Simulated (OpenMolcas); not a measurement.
# C2H5GeN (SMILES C1=[N][GeH2][CH2]1): a chain of runs, part 2 of 3

OpenMolcas 26.06.

## Step 5: An energy scan at SC-NEVPT2(2,2)/ANO-R1 (sfX2C, RICD fitting, pt2 variant SC-NEVPT2) (run 4)

Contents of step4.input:

```
>>> COPY $CurrDir/step2.RasOrb $Project.RasOrb
>>> ForEach K in (1, 2, 3, 4, 5, 6, 7, 8, 9)
&gateway
coord = $CurrDir/point$K.xyz
basis = ANO-R1
group = NoSym
ricd
&seward
&rasscf
fileorb = $Project.RasOrb
spin = 1
nactel = 2 0 0
inactive = 27
ras2 = 2
orblisting = Nothing
&caspt2
sc-nevpt2
frozen = 12
>>> EndDo
```

Launch:

```sh
$ export MOLCAS_MEM=1860
$ pymolcas step4.input > step4.log
```

The log of the run:

```text
--- Start Module: gateway ---

                                              &GATEWAY

                       available to each process: 1.9 GB of memory, 1 thread

++    Symmetry information:
      ---------------------

                    Character Table for C1

                             E
                    a        1  x, y, xy, Rz, z, xz, Ry, yz, Rx, I
--

++    Basis set information:
      ----------------------

      Basis set label: C.ANO-R...3S2P1D.

      Electronic valence basis set:
      ------------------
      Associated Effective Charge   6.000000 au
      Associated Actual Charge      6.000000 au
      Nuclear Model: Finite nucleus - Gaussian distribution
        Gaussian exponent, Xi/bohr**(-2):  6.80775E+08

      Shell  nPrim  nBasis  Cartesian Spherical Contaminant
         s      12       3        X
         p       7       2        X
         d       3       1                 X

      Basis set label: N.ANO-R...3S2P1D.

      Electronic valence basis set:
      ------------------
      Associated Effective Charge   7.000000 au
      Associated Actual Charge      7.000000 au
      Nuclear Model: Finite nucleus - Gaussian distribution
        Gaussian exponent, Xi/bohr**(-2):  6.28656E+08

      Shell  nPrim  nBasis  Cartesian Spherical Contaminant
         s      13       3        X
         p       8       2        X
         d       4       1                 X

      Basis set label: GE.ANO-R...5S4P3D1F.

      Electronic valence basis set:
      ------------------
      Associated Effective Charge  32.000000 au
      Associated Actual Charge     32.000000 au
      Nuclear Model: Finite nucleus - Gaussian distribution
        Gaussian exponent, Xi/bohr**(-2):  2.52356E+08

      Shell  nPrim  nBasis  Cartesian Spherical Contaminant
         s      20       5        X
         p      15       4        X
         d       9       3                 X
         f       6       1                 X

      Basis set label: C.ANO-R...3S2P1D.

      Electronic valence basis set:
      ------------------
      Associated Effective Charge   6.000000 au
      Associated Actual Charge      6.000000 au
      Nuclear Model: Finite nucleus - Gaussian distribution
        Gaussian exponent, Xi/bohr**(-2):  6.80775E+08

      Shell  nPrim  nBasis  Cartesian Spherical Contaminant
         s      12       3        X
         p       7       2        X
         d       3       1                 X

      Basis set label: H.ANO-R...2S1P.

      Electronic valence basis set:
      ------------------
      Associated Effective Charge   1.000000 au
      Associated Actual Charge      1.000000 au
      Nuclear Model: Finite nucleus - Gaussian distribution
        Gaussian exponent, Xi/bohr**(-2):  2.12482E+09

      Shell  nPrim  nBasis  Cartesian Spherical Contaminant
         s       7       2        X
         p       4       1        X
--

++    Molecular structure info:
      -------------------------

                    ************************************************
                    **** Cartesian Coordinates / bohr, angstrom ****
                    ************************************************

     Center  Label                x              y              z                     x              y              z
        1      C1              -0.445571      -1.139116      -2.188509             -0.235786      -0.602794      -1.158109
        2      N2               1.864997      -0.445208      -2.313987              0.986914      -0.235594      -1.224509
        3      GE3              1.615553       0.959047       1.001538              0.854914       0.507506       0.529991
[... 5 lines of this table left out ...]
        9      H9              -2.389721      -2.099096       1.361909             -1.264586      -1.110794       0.720691

                    ***************************************
                    *    InterNuclear Distances / bohr    *
                    ***************************************

               1 C1            2 N2            3 GE3           4 C4            5 H5            6 H6
    1 C1       0.000000
    2 N2       2.415777        0.000000
    3 GE3      4.339000        3.609274        0.000000
    4 C4       2.857032        4.448371        3.746872        0.000000
[... 4 lines of this table left out ...]
    9 H9       4.160138        5.860903        5.052161        2.063286        5.082533        7.338148

               7 H7            8 H8            9 H9
    7 H7       0.000000
    8 H8       7.338210        0.000000
    9 H9       6.146115        3.358533        0.000000

                    *******************************************
                    *    InterNuclear Distances / angstrom    *
                    *******************************************

               1 C1            2 N2            3 GE3           4 C4            5 H5            6 H6
    1 C1       0.000000
    2 N2       1.278374        0.000000
    3 GE3      2.296100        1.909946        0.000000
    4 C4       1.511876        2.353977        1.982759        0.000000
[... 4 lines of this table left out ...]
    9 H9       2.201450        3.101456        2.673489        1.091844        2.689561        3.883181

               7 H7            8 H8            9 H9
    7 H7       0.000000
    8 H8       3.883213        0.000000
    9 H9       3.252384        1.777259        0.000000

[... 149 lines left out ...]
                                         RASSCF iterations: Energy and convergence statistics
[... 23 lines left out ...]
      conf/sym  11     Coeff  Weight
[... 24 lines left out ...]
      Final state energy(ies):
[... 96 lines left out ...]
      Spin density orbitals for root   1 are written to the SPDORB.1 file
[... 93 lines left out ...]
      Reference energy:       -2230.2934282876
[... 16 lines left out ...]
      Total energy:           -2231.2000372139
[... 323 lines left out ...]
      Convergence after  9 iterations
[... 16 lines left out ...]
      Natural orbitals and occupation numbers for root  1
[... 23 lines left out ...]
::    RASSCF root number  1 Total energy:  -2230.30367774
[... 103 lines left out ...]
 ###    WARNING: User changed nr of frozen orbitals.                         ###
[... 84 lines left out ...]
      Total energy:           -2231.2101719824
[... 15 lines left out ...]
      Reference weight:           0.81158
[... 329 lines left out ...]
      Note: transformation to natural orbitals
[... 12 lines left out ...]
      *                                                    Final results                                                     *
[... 20 lines left out ...]
      Von Neumann Entropy (Root   1) =  0.09490
[... 148 lines left out ...]
      Imaginary shift                            0.00
[... 40 lines left out ...]
      Reference weight:           0.81091
[... 27 lines left out ...]
::    SC-NEVPT2 Root  1     Total energy:  -2231.20514140
[... 318 lines left out ...]
      printout of CI-coefficients larger than  0.05 for root  1
[... 12 lines left out ...]
++    Final optimization conditions:
[... 46 lines left out ...]
      Dipole Moment (debye):
[... 137 lines left out ...]
 Compute H0 matrices for state    1
[... 29 lines left out ...]
  FINAL SC-NEVPT2 RESULT:
[... 244 lines left out ...]
      Nuclear repulsion energy =  259.90863567
[... 91 lines left out ...]
      energy=   -2230.244614
[... 15 lines left out ...]
      RASSCF energy for state  1                  -2230.24461382
[... 103 lines left out ...]
      Natural orbitals for root   1 are written to the RASORB.1 file
[... 92 lines left out ...]
  FINAL PC-NEVPT2 RESULT:
[... 15 lines left out ...]
      Reference energy:       -2230.2446138175
[... 311 lines left out ...]
                                         RASSCF iterations: Energy and convergence statistics
[... 23 lines left out ...]
      conf/sym  11     Coeff  Weight
[... 24 lines left out ...]
      Final state energy(ies):
[... 94 lines left out ...]
      Spin density orbitals for root   1 are written to the SPDORB.1 file
[... 93 lines left out ...]
      Reference energy:       -2230.2072647927
[... 16 lines left out ...]
      Total energy:           -2231.1147721954
[... 319 lines left out ...]
      Convergence after 11 iterations
[... 16 lines left out ...]
      Natural orbitals and occupation numbers for root  1
[... 23 lines left out ...]
::    RASSCF root number  1 Total energy:  -2230.17640527
[... 103 lines left out ...]
 ###    WARNING: User changed nr of frozen orbitals.                         ###
[... 84 lines left out ...]
      Total energy:           -2231.0840202085
[... 15 lines left out ...]
      Reference weight:           0.80627
[... 325 lines left out ...]
      Note: transformation to natural orbitals
[... 12 lines left out ...]
      *                                                    Final results                                                     *
[... 20 lines left out ...]
      Von Neumann Entropy (Root   1) =  0.82240
[... 148 lines left out ...]
      Imaginary shift                            0.00
[... 40 lines left out ...]
      Reference weight:           0.80600
[... 27 lines left out ...]
::    SC-NEVPT2 Root  1     Total energy:  -2231.06191182
[... 314 lines left out ...]
      printout of CI-coefficients larger than  0.05 for root  1
[... 12 lines left out ...]
++    Final optimization conditions:
[... 46 lines left out ...]
      Dipole Moment (debye):
[... 14 lines left out ...]
++    LoProp analysis:
      ----------------

++    Static properties:
      ------------------

      LoProp Charges per center

                   C1       N2       GE3      C4       H5       H6       H7       H8       H9
      Nuclear      6.0000   7.0000  32.0000   6.0000   1.0000   1.0000   1.0000   1.0000   1.0000
      Electronic  -5.9289  -7.4224 -31.3436  -6.6937  -1.0166  -1.0568  -1.0569  -0.7406  -0.7406

      Total        0.0711  -0.4224   0.6564  -0.6937  -0.0166  -0.0568  -0.0569   0.2594   0.2594
--

      Natural Bond Order analysis for root number:  1

++    Natural Bond Order analysis
      ---------------------------
      Based on LoProp computed density
      -------------------------------------------------------------------------------------
      Atom A       Atom B       Bond Order
      -------------------------------------------------------------------------------------
      NBO located      0.997 non-bonded electrons on atom C1
      NBO located      0.998 non-bonded electrons on atom N2
      NBO located      0.996 non-bonded electrons on atom GE3
      NBO located      1.002 non-bonded electrons on atom GE3
      NBO located      1.001 non-bonded electrons on atom GE3
      NBO located      1.001 non-bonded electrons on atom GE3
      NBO located      0.998 non-bonded electrons on atom GE3
      NBO located      0.998 non-bonded electrons on atom GE3
      NBO located      0.999 non-bonded electrons on atom GE3
      NBO located      0.999 non-bonded electrons on atom GE3
      NBO located      1.000 non-bonded electrons on atom GE3
      NBO located      1.000 non-bonded electrons on atom GE3
      NBO located      1.000 non-bonded electrons on atom GE3
      NBO located      1.000 non-bonded electrons on atom GE3
      NBO located      1.000 non-bonded electrons on atom GE3
      NBO located      1.000 non-bonded electrons on atom GE3
      NBO located      0.998 non-bonded electrons on atom C4
      The remaining   13.870 electrons are to be considered as diffuse
--

--

      Average orbitals are written to the RASORB file
      Natural orbitals for root   1 are written to the RASORB.1 file
      Spin density orbitals for root   1 are written to the SPDORB.1 file

--- Stop Module: rasscf /rc=_RC_ALL_IS_WELL_ ---
--- Module rasscf spent 7 seconds ---

--- Start Module: caspt2 ---

                                              &CASPT2

                       available to each process: 1.9 GB of memory, 1 thread

 ###############################################################################
 ###    WARNING: User changed nr of frozen orbitals.                         ###
 ###############################################################################

++    Wave function specifications:
      -----------------------------

      Number of closed shell electrons          30
      Number of electrons in active shells       2
      Max number of holes in RAS1 space          0
      Max number of electrons in RAS3 space      0
      Number of inactive orbitals               15
      Number of active orbitals                  2
      Number of secondary orbitals              77
      Spin quantum number                      0.0
      State symmetry                             1
      Number of CSFs                             3
      Number of CASSCF root(s) available         1
      NEVPT2 state passed to geometry opt.       1
      A file JOBMIX will be created
      This is a CASSCF or RASSCF reference function
--

++    Orbital specifications:
      -----------------------

      Symmetry species                           1
                                                 a
      Frozen orbitals                           12
      Inactive orbitals                         15
      Active orbitals                            2
      Secondary orbitals                        77
      Deleted orbitals                           0
      Number of basis functions                106
--

++    NEVPT2 specifications:
      ----------------------

      Type of calculation                        SS-NEVPT2
      Internal contraction for energies          partially and strongly contracted
                                                 (PC-NEVPT2 and SC-NEVPT2)
      Denominator threshold for SC-NEVPT2        1.00E-09
      Fock operator                              state-specific
      0th-order Hamiltonian                      DYALL
      IPEA shift                                 0.00
      Real shift                                 0.00
      Imaginary shift                            0.00
      The input orbitals will be transformed to quasi-canonical
--

--------------------------------------------------------------------------------
 Estimated memory requirements:
  POLY3 :                   250070
  RHS:                     1006064
  SIGMA :                   970720
  PRPCTL:                        0
 Available workspace:    232482688

++ NEVPT2 computation for group   1

********************************************************************************
 Multi-State initialization phase begins for group   1
--------------------------------------------------------------------------------
********************************************************************************
 Compute H0 matrices for state    1
--------------------------------------------------------------------------------
--------------------------------------------------------------------------------
 H0 matrices have been computed.

********************************************************************************
  NEVPT2 EQUATION SOLUTION
--------------------------------------------------------------------------------

  Total nr of NEVPT2 parameters:
   Before reduction:      902486
   After  reduction:      888037

 Variance of |WF0>:       6.5247865772
-----------------------------------------------------------------------------------------------------------------------------

  FINAL PC-NEVPT2 RESULT:

      Reference energy:       -2230.1461359047
      E2 (Non-variational):      -0.9050303779
      E2 (Variational):          -0.9050303779
      Total energy:           -2231.0511662825
      Residual norm:              0.0000000000
      Reference weight:           0.80645

      Contributions to the PC-NEVPT2 correlation energy
      Active & Virtual Only:         -0.0001731881
      One Inactive Excited:          -0.0480564608
      Two Inactive Excited:          -0.8568007290

  FINAL SC-NEVPT2 RESULT:

      Reference energy:       -2230.1461359047
      E2 (Non-variational):      -0.9049799500
      E2 (Variational):          -0.9049799500
      Total energy:           -2231.0511158547
      Residual norm:              0.0000000000
      Reference weight:           0.80656

      Contributions to the SC-NEVPT2 correlation energy
      Active & Virtual only:         -0.0001731990
      One Inactive Excited:          -0.0480108874
      Two Inactive Excited:          -0.8567958637

   (Skip denominator check etc. with SC-NEVPT2 wavefunction)

   (Skipping property calculation,
    use PROP keyword to activate)
--

  Total SC-NEVPT2 energies:
::    SC-NEVPT2 Root  1     Total energy:  -2231.05111585

  A NEW JOBIPH FILE NAMED 'JOBMIX' IS PREPARED.
********************************************************************************
--- Stop Module: caspt2 /rc=_RC_ALL_IS_WELL_ ---
--- Module caspt2 spent 1 second ---

>>> END FOREACH

.##################.
.# Happy landing! #.
.##################.

    Timing: Wall=191.23 User=179.67 System=11.37
```

Wall time 3.2 min (1 thread of Intel Xeon Platinum 8259CL at 2.50GHz (Skylake/Cascade Lake), shared host); peak memory 0.16 GiB.

The scan, from its lowest point:

```
H5–C1 (Å)  energy (kJ/mol)
    0.988             26.5
    1.098              0.0
    1.208             13.1
    1.373             66.4
    1.592            153.6
    1.867            250.3
    2.196            331.4
    2.635            389.1
    3.294            417.5
```

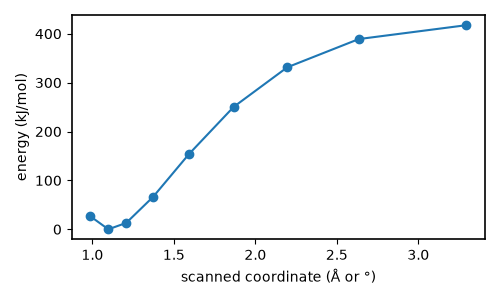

Energy along the scan.

(Part 2 of 3 ends here.)
